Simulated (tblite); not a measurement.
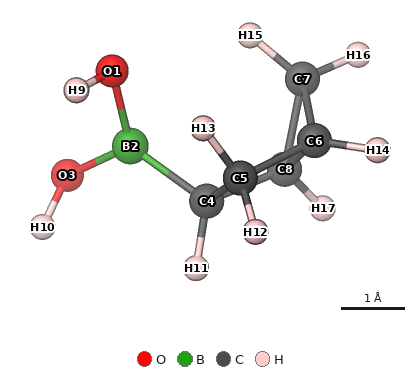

*The input geometry (ball-and-stick view, seen at a tilt; atoms are numbered from 1 in the order of the input).*

## Geometry relaxation, with input and output: C$_{5}$H$_{9}$BO$_{2}$

System: C$_{5}$H$_{9}$BO$_{2}$.
Method: GFN2-xTB geometry optimisation, gas phase (tblite 0.8.0).

## Input
```
{"job": {"kind": "relax", "xc": "GFN2-xTB", "basis": "xTB"}, "charge": 0, "multiplicity": 1}
O      1.905000     0.454300     0.912300
B      1.362300    -0.693100     0.170600
O      2.181500    -1.907900     0.059900
C      0.086300    -0.442400    -0.718600
C     -0.239400     1.021200    -0.901900
C     -1.402300     0.830600     0.021300
C     -1.203600     0.183100     1.361700
C     -1.145900    -0.631700     0.114600
H      2.511700     0.919500     0.274800
H      2.499100    -1.991900    -0.864200
H      0.089000    -1.019000    -1.651400
H     -0.523000     1.306000    -1.934500
H      0.512500     1.672300    -0.422600
H     -2.378000     1.259400    -0.188800
H     -0.265300     0.443700     1.877400
H     -2.088900    -0.010300     2.009700
H     -1.908100    -1.381700    -0.130200
```

The first line tells a small driver script what to run in tblite; the rest is the geometry in Å.

Command:
```bash
OMP_NUM_THREADS=1 python <driver script> task.json out
```

## Log
```
step      E/eV     max force
  0    -670.13252    2.842
  1    -670.55229    1.535
  2    -670.74557    0.989
  3    -670.83417    0.997
  4    -670.94252    0.794
  5    -671.00152    0.737
  6    -671.06589    0.844
  7    -671.15801    1.428
  8    -671.25953    1.450
  9    -671.36332    0.908
 10    -671.40042    1.397
 11    -671.44152    1.021
 12    -671.47557    0.657
 13    -671.53811    1.011
 14    -671.57278    0.598
 15    -671.64670    0.960
 16    -671.71351    1.320
 17    -671.77171    0.753
 18    -671.74636    2.085
 19    -671.84020    0.803
 20    -671.86217    0.578
 21    -671.89617    0.959
 22    -671.91918    0.302
 23    -671.94160    0.268
 24    -671.95486    0.237
 25    -671.96418    0.185
 26    -671.97187    0.221
 27    -671.98005    0.202
 28    -671.98680    0.208
 29    -671.99450    0.224
 30    -672.00230    0.215
 31    -672.01046    0.214
 32    -672.01829    0.242
 33    -672.02516    0.179
 34    -672.03077    0.196
 35    -672.03570    0.180
 36    -672.04000    0.178
 37    -672.04313    0.162
 38    -672.04529    0.099
 39    -672.04696    0.142
 40    -672.04845    0.094
 41    -672.04995    0.108
 42    -672.05103    0.073
 43    -672.05191    0.061
 44    -672.05263    0.056
 45    -672.05322    0.051
 46    -672.05369    0.046
 47    -672.05411    0.042
 48    -672.05453    0.050
 49    -672.05490    0.037
 50    -672.05514    0.033
 51    -672.05528    0.027
 52    -672.05538    0.026
 53    -672.05545    0.022
 54    -672.05550    0.018
 55    -672.05553    0.014
 56    -672.05555    0.010
```

## Trajectory as extended XYZ (Å, eV, eV/Å), 6 of the 57 frames kept, from step=0 to step=56
```
17
Properties=species:S:1:pos:R:3:forces:R:3 step=0 energy=-670.13252
O     1.9050    0.4543    0.9123    0.2570  -1.1670  -1.8770
B     1.3623   -0.6931    0.1706    2.7770  -0.1790   0.1930
O     2.1815   -1.9079    0.0599   -0.6990   2.1530  -0.6570
C     0.0863   -0.4424   -0.7186    1.6980  -1.1410  -0.4500
C    -0.2394    1.0212   -0.9019    0.6110   1.2380   0.3280
C    -1.4023    0.8306    0.0213   -2.7830   0.5640   0.1130
C    -1.2036    0.1831    1.3617    0.9290   0.2380   0.3890
C    -1.1459   -0.6317    0.1146   -2.0850  -1.1440  -0.1530
H     2.5117    0.9195    0.2748   -0.8110  -0.7230   1.2900
H     2.4991   -1.9919   -0.8642   -0.6020  -0.2650   1.0500
H     0.0890   -1.0190   -1.6514   -0.1720   0.0070   0.1900
H    -0.5230    1.3060   -1.9345    0.2510  -0.0020   0.7700
H     0.5125    1.6723   -0.4226   -0.1780   0.1560  -0.8130
H    -2.3780    1.2594   -0.1888    0.0700   0.1790   0.0030
H    -0.2653    0.4437    1.8774   -0.6440  -0.4250  -0.0760
H    -2.0889   -0.0103    2.0097    0.8550   0.4860  -0.6980
H    -1.9081   -1.3817   -0.1302    0.5270   0.0260   0.3980
17
Properties=species:S:1:pos:R:3:forces:R:3 step=11 energy=-671.44152
O     1.9222    0.3801    0.8938   -0.0260   0.3000   0.0750
B     1.5435   -0.6591    0.0962   -0.6430   0.2070  -0.7660
O     2.4271   -1.6426   -0.1354    0.3960   0.3470   0.2930
C     0.1077   -0.4610   -0.6762   -0.1950   0.0540  -0.2360
C    -0.2876    1.0499   -0.8624    0.2520  -0.0390   0.0300
C    -1.5343    0.8176   -0.0292   -0.1700  -0.0080  -0.1700
C    -1.2192    0.1993    1.2979    0.1710  -0.0050  -0.0960
C    -1.2329   -0.6513    0.0683    0.0890  -0.2840   0.1650
H     2.6347    0.9197    0.5661    0.3220  -0.2580   0.3160
H     2.2794   -2.3438   -0.7511   -0.3520  -0.3310  -0.2460
H     0.0610   -0.9759   -1.6541    0.1820   0.0730   0.3800
H    -0.5100    1.3209   -1.9057    0.0690  -0.1850   0.3610
H     0.4223    1.7775   -0.4504   -0.1530  -0.1470  -0.0730
H    -2.4587    1.3515   -0.1853   -0.0890  -0.1160  -0.0820
H    -0.2598    0.3714    1.7501    0.0250   0.1790   0.2050
H    -2.0540    0.0980    1.9787    0.0930  -0.0110  -0.0310
H    -1.8484   -1.5403   -0.0114    0.0280   0.2220  -0.1250
17
Properties=species:S:1:pos:R:3:forces:R:3 step=22 energy=-671.91918
O     1.9541    0.5493    0.6694    0.2570   0.0040   0.1030
B     1.5573   -0.5339   -0.0314    0.0240   0.2250   0.0780
O     2.4609   -1.5199   -0.2682   -0.0850  -0.2280   0.1790
C     0.1011   -0.4496   -0.6940    0.0290   0.1450  -0.0120
C    -0.3201    1.0370   -0.8676   -0.1090   0.1570  -0.0400
C    -1.5742    0.7835   -0.0436   -0.0820  -0.1990  -0.0680
C    -1.2042    0.2140    1.2963   -0.0760   0.1580  -0.0440
C    -1.2032   -0.6727    0.0903    0.0100   0.0130   0.1810
H     2.8692    0.5774    0.9610   -0.1190  -0.1810  -0.0440
H     2.0866   -2.3077   -0.6559    0.1260  -0.0570  -0.1470
H     0.0793   -1.0020   -1.6408   -0.0520   0.1150   0.0290
H    -0.5186    1.2896   -1.9034   -0.1010   0.0840  -0.0880
H     0.3730    1.7655   -0.4396   -0.1220  -0.0990  -0.0880
H    -2.5436    1.2321   -0.2385    0.2240  -0.0860   0.0570
H    -0.2742    0.5002    1.7685   -0.0020  -0.0540  -0.1680
H    -2.0148    0.0954    1.9993   -0.0880  -0.0700  -0.0230
H    -1.8355   -1.5462   -0.0120    0.1660   0.0730   0.0940
17
Properties=species:S:1:pos:R:3:forces:R:3 step=34 energy=-672.03077
O     2.0835    0.5084    0.6927   -0.1090   0.0100   0.0780
B     1.5774   -0.5156   -0.0273    0.0480   0.0430  -0.0660
O     2.3861   -1.6048   -0.1615    0.0170   0.0650   0.0660
C     0.1322   -0.3567   -0.7179    0.0540   0.0110   0.0150
C    -0.3991    1.0921   -0.9047    0.0310  -0.0200  -0.0070
C    -1.6199    0.7503   -0.0742    0.0050  -0.0240   0.0230
C    -1.1999    0.2616    1.2759   -0.0160   0.0470   0.0440
C    -1.1349   -0.6603    0.1024    0.1190  -0.0450   0.1200
H     2.9514    0.3364    1.0625   -0.0280  -0.0110  -0.0460
H     2.0890   -2.3313   -0.6990   -0.1410  -0.1140  -0.0750
H     0.0885   -0.9093   -1.6610    0.0450   0.0340  -0.0280
H    -0.6457    1.3263   -1.9366    0.0730   0.0340  -0.0470
H     0.2320    1.8683   -0.4808    0.0710   0.0510  -0.0440
H    -2.6041    1.1425   -0.2588   -0.1310  -0.0400  -0.0320
H    -0.2814    0.6056    1.7215    0.0390   0.1030  -0.0020
H    -2.0067    0.0997    1.9746    0.0100  -0.0710   0.0700
H    -1.6554   -1.6014    0.0821   -0.0870  -0.0720  -0.0700
17
Properties=species:S:1:pos:R:3:forces:R:3 step=45 energy=-672.05322
O     2.1028    0.4801    0.7334   -0.0360   0.0240  -0.0020
B     1.5897   -0.5025   -0.0345    0.0200   0.0030  -0.0050
O     2.3452   -1.6294   -0.1723    0.0030  -0.0450   0.0190
C     0.1575   -0.3168   -0.7279    0.0070  -0.0300   0.0010
C    -0.4192    1.1129   -0.9132    0.0200  -0.0050  -0.0120
C    -1.6341    0.7253   -0.0829   -0.0100   0.0040  -0.0050
C    -1.1859    0.2861    1.2746    0.0250  -0.0370   0.0130
C    -1.0814   -0.6585    0.1185   -0.0140  -0.0010  -0.0090
H     2.9572    0.2644    1.1100    0.0010   0.0130  -0.0020
H     1.9886   -2.3438   -0.6960   -0.0370   0.0310  -0.0170
H     0.1117   -0.8620   -1.6754    0.0180  -0.0120  -0.0030
H    -0.6546    1.3384   -1.9507   -0.0110   0.0150  -0.0100
H     0.1942    1.9119   -0.5007   -0.0200   0.0010   0.0370
H    -2.6453    1.0399   -0.2840   -0.0080   0.0220  -0.0190
H    -0.2873    0.7075    1.6970    0.0300  -0.0020  -0.0060
H    -1.9613    0.0712    1.9954   -0.0170   0.0170   0.0040
H    -1.5851   -1.6127    0.0987    0.0290   0.0010   0.0160
17
Properties=species:S:1:pos:R:3:forces:R:3 step=56 energy=-672.05555
O     2.0972    0.4848    0.7331   -0.0040   0.0030  -0.0030
B     1.5891   -0.5021   -0.0315    0.0060  -0.0010  -0.0060
O     2.3307   -1.6394   -0.1655    0.0000  -0.0070   0.0030
C     0.1605   -0.3188   -0.7306    0.0010   0.0060  -0.0010
C    -0.4173    1.1110   -0.9137   -0.0070   0.0020   0.0020
C    -1.6331    0.7196   -0.0863   -0.0010   0.0010   0.0030
C    -1.1790    0.2840    1.2718   -0.0010   0.0020  -0.0020
C    -1.0771   -0.6625    0.1171    0.0000   0.0020  -0.0060
H     2.9515    0.2791    1.1155   -0.0030  -0.0010  -0.0010
H     1.9568   -2.3326   -0.7058    0.0000   0.0010   0.0100
H     0.1194   -0.8652   -1.6779   -0.0010   0.0040   0.0010
H    -0.6498    1.3469   -1.9498    0.0030  -0.0020   0.0000
H     0.1895    1.9079   -0.4870    0.0010  -0.0050   0.0000
H    -2.6431    1.0375   -0.2900   -0.0010  -0.0020   0.0070
H    -0.2777    0.7078    1.6878    0.0020  -0.0040  -0.0040
H    -1.9532    0.0754    1.9962    0.0020   0.0000  -0.0020
H    -1.5714   -1.6213    0.1067    0.0030   0.0010  -0.0020
```

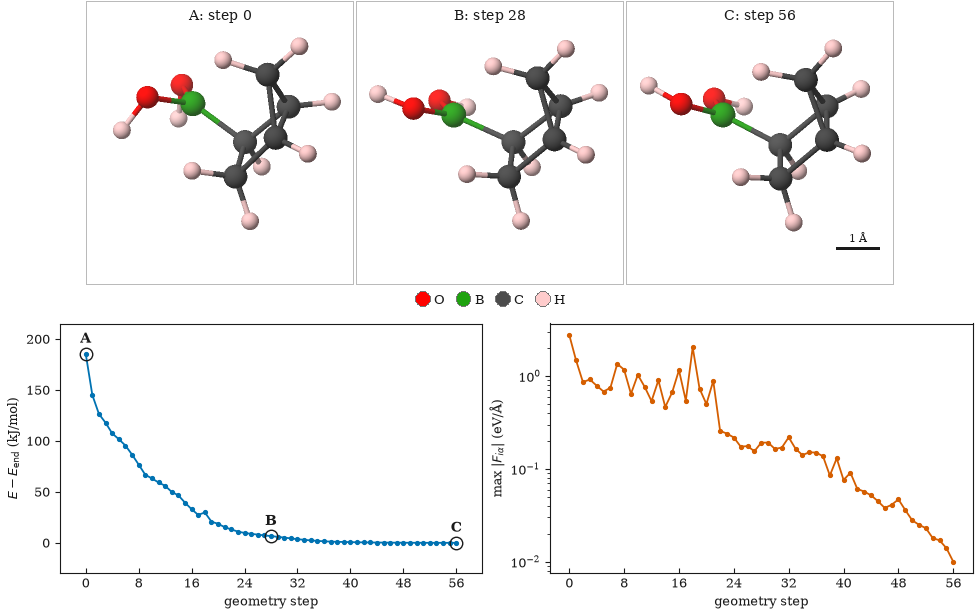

*Frames of the relaxation (ball-and-stick view, seen at a tilt) above the curves, on which the letters mark them (steps are counted from 0).*

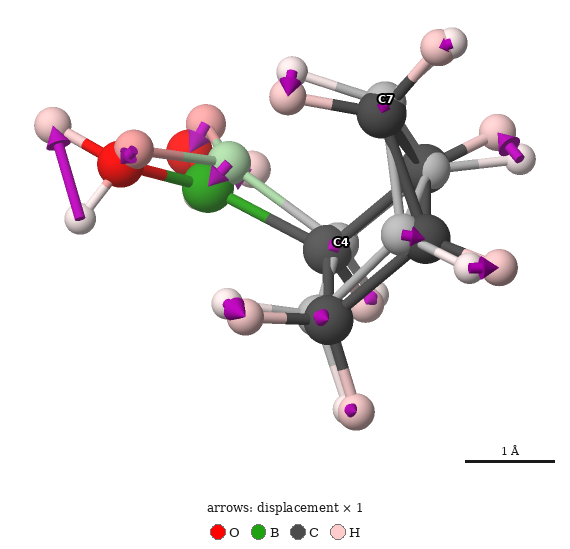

*Start (faint) and end (solid) with the displacements as pink arrows, at true length (ball-and-stick view, seen at a tilt). The two geometries are laid on each other by the best rigid fit.*

After 56 geometry steps the energy has fallen by 185.5 kJ/mol. The largest force component goes from 2.8 to 0.01 eV/Å. The atom that moves furthest after the best rigid fit is H9 (1.16 Å). By element the largest moves are H 1.16 Å, O 0.38 Å, B 0.36 Å, C 0.27 Å. Among the contacts that change: O1–B2 1.470 → 1.348 Å, B2–O3 1.469 → 1.364 Å, C4–C5 1.511 → 1.553 Å, C4–C8 1.499 → 1.539 Å. Among the angles that change: C5–C6–C7 120.2° → 109.0°, B2–O1–H9 105.5° → 113.9°, B2–O3–H10 108.8° → 116.6°. (Atoms are counted from 1 in the order of the input.)

## Summary

```csv
quantity,value
outcome,converged
total energy,−672.0556 eV
hardware,"1 CPU thread, shared host"
peak memory,0.18 GiB
```

Run time: the GFN2-xTB geometry optimisation behind this (17 atoms in its input) took 0.34 s of wall time on one thread of Arm Neoverse V1. The machine was shared, so the time is rough.
